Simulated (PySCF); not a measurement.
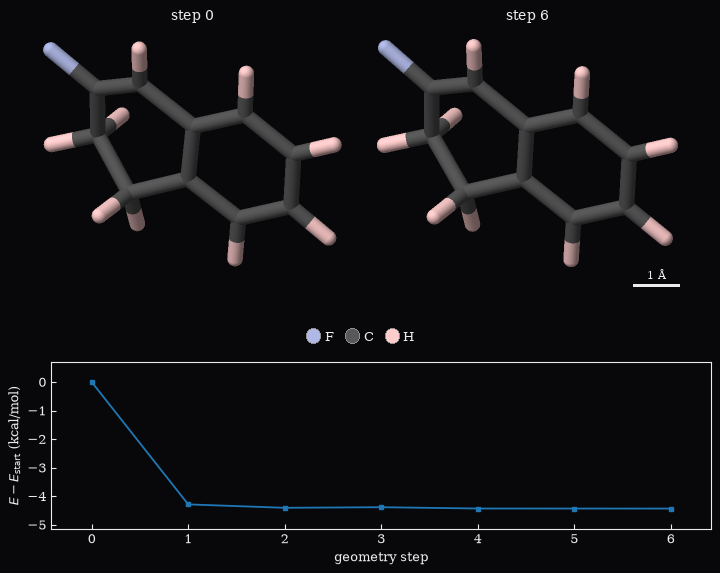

First and last geometry of a relaxation of C10H9F, with the history of the run. Style: stick. Shown at a tilt.

The start comes from GFN2-xTB. Its atoms were then displaced at random by about 0.01 Å.

The calculation used PySCF 2.14.0, density-fitted response routines, PBE0-D3(BJ)/def2-SVP geometry optimisation, gas phase. 

What do the curves and the structures tell?

It converged. The energy falls by 4.43 kcal/mol in 6 geometry steps. An H atom moves most after the best rigid fit: 0.068 Å. Largest moves by element: H 0.068 Å, F 0.058 Å, C 0.034 Å. Some distances before and after: C–C 1.354 → 1.400 Å, C–C 1.489 → 1.462 Å, C–H 1.080 → 1.107 Å, C–C 1.314 → 1.339 Å. Bond angles that change, for instance: C–C–H 116.3° → 120.0°, C–C–C 116.1° → 119.2°, C–C–H 122.8° → 119.9°.

```csv
step,"E − E(0), kcal/mol"
0,0.00
1,-4.29
2,-4.41
3,-4.38
4,-4.43
5,-4.43
6,-4.43
```

Cost: the PBE0-D3(BJ)/def2-SVP geometry optimisation behind this (20 atoms in its input) took 79 s (wall time) on 2 threads of Intel Xeon Platinum 8488C, with a peak memory of 0.97 GiB. The host was shared with other jobs, which can slow a run.
